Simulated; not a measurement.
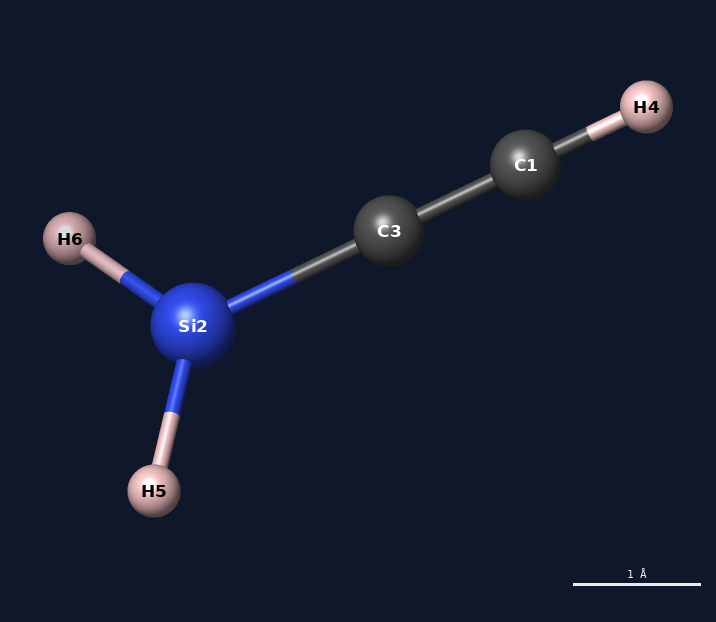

Numbered structure. State: charge +1, singlet. The computed structure is the end point of a PBE0-D4/def2-TZVP optimisation. No frequency run is at hand to confirm it as a minimum.

What are the angles C3–C1–H4, C3–Si2–H5, H5–Si2–H6, C1–C3–Si2?

```csv
angle,degrees
C3–C1–H4,180.0
C3–Si2–H5,119.5
H5–Si2–H6,121.0
C1–C3–Si2,180.0
```

The PBE0-D4/def2-TZVP run behind this (6 atoms in its input) needed 9 s on 2 threads of Arm Neoverse V2. The host was shared, and the program was a development build.
